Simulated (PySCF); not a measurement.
C4H11NSSi2

```xyz
19

C     3.0193   -0.0714    0.2980
S     2.1010   -1.5918   -0.0924
C     0.4527   -1.0054   -0.0916
C    -0.6088   -1.7952   -0.3484
Si   -2.1105   -0.6455   -0.2008
N    -3.2492   -0.8201    1.0892
Si   -0.2928    0.7377    0.2567
C     0.2633    2.0774   -0.9757
H     4.0572   -0.3600    0.4331
H     2.6285    0.3621    1.2128
H     2.9318    0.6269   -0.5285
H    -0.5216   -2.8471   -0.5798
H    -2.9679   -0.6063   -1.3904
H    -4.0223   -1.4558    0.9723
H    -2.9011   -0.8860    2.0324
H     0.1026    1.2145    1.6007
H     1.2613    2.4505   -0.7626
H    -0.4131    2.9262   -0.9389
H     0.2598    1.6984   -1.9935
```

Geometry: GFN2-xTB.

Theory: PBE0/pcSseg-1, SCF density, gas phase, non-relativistic in PySCF 2.14.0.

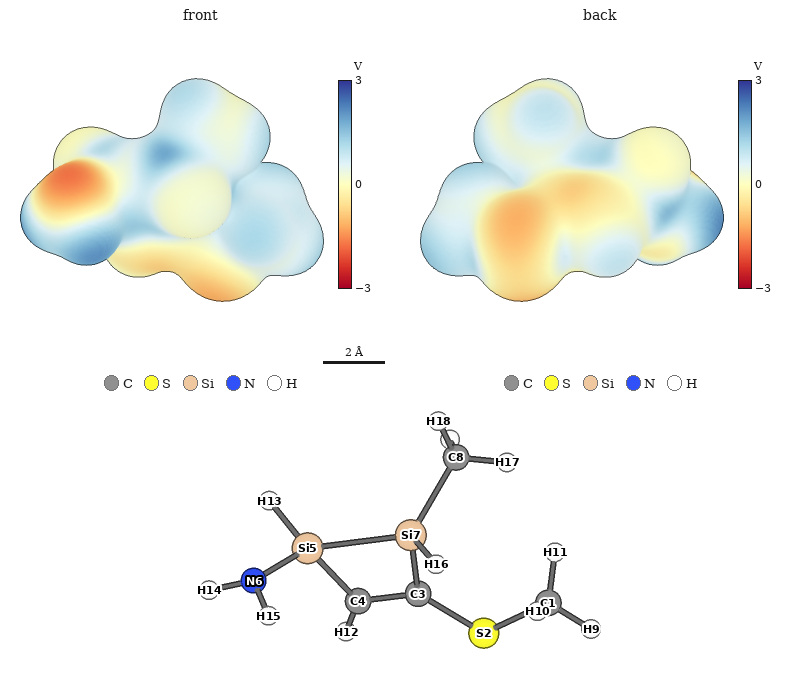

Figure 1. The electrostatic potential painted on the density surface at 0.004 e/bohr³, seen from the front and from behind; red is negative and blue positive. The bare structure is drawn below in the same view.

Q: Which sites attract a positive test charge, and which a negative one?

A: A positive charge is drawn to the negative regions and a negative charge to the positive ones. The most negative region (about −1.6 V) lies over N6, the most positive (about +2.0 V) over H14 and H15. N6 is a likely acceptor of a hydrogen bond.

Q: What dipole moment does the calculation give?

A: Its dipole moment is 1.16 D.

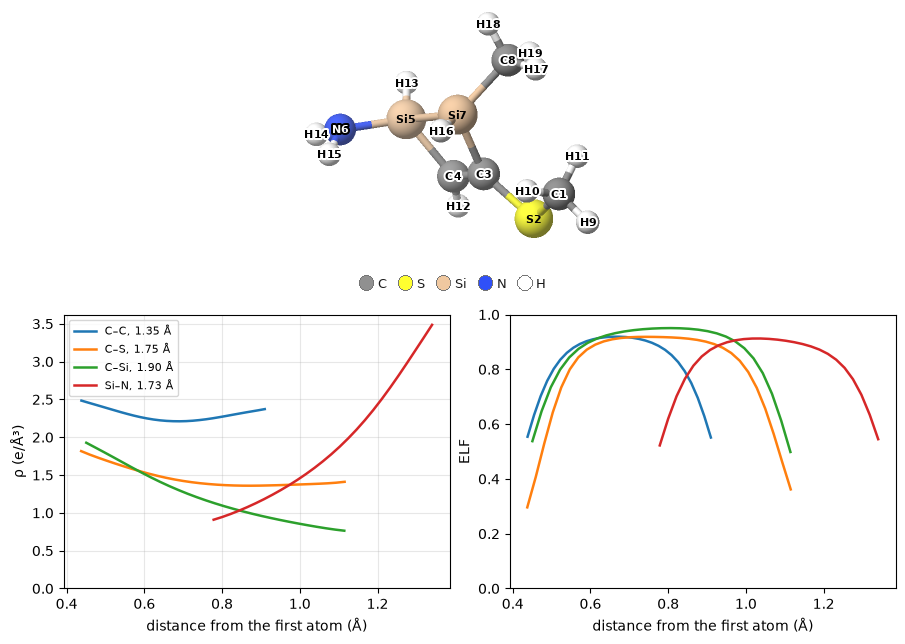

Figure 2. Electron density and electron localisation function along straight lines between neighbouring atoms. The curves leave out the atomic cores. The structure is drawn too.

Q: What can be read from the curves?

A: C–C (1.35 Å): the density is about 2.2 e/Å³ at the midpoint; the ELF peaks at about 0.90 between the atoms, as expected for localised, covalent bonding.
C–S (1.75 Å): ρ is about 1.4 e/Å³ halfway; the ELF peaks at about 0.90 between the atoms (localised, covalent bonding).
C–Si (1.90 Å): ρ is about 0.91 e/Å³ halfway; the ELF peaks at about 0.95 between the atoms; a shared electron pair.
Si–N (1.73 Å): ρ at the midpoint is about 1.1 e/Å³; the ELF peaks at about 0.90 between the atoms: a shared but strongly polarised pair.

The PBE0/pcSseg-1 NMR shielding run behind this (19 atoms in its input) took 2.7 min of wall time on one thread of Intel Xeon at 2.5 GHz, with a peak memory of 1 GiB. The host was shared with other jobs.
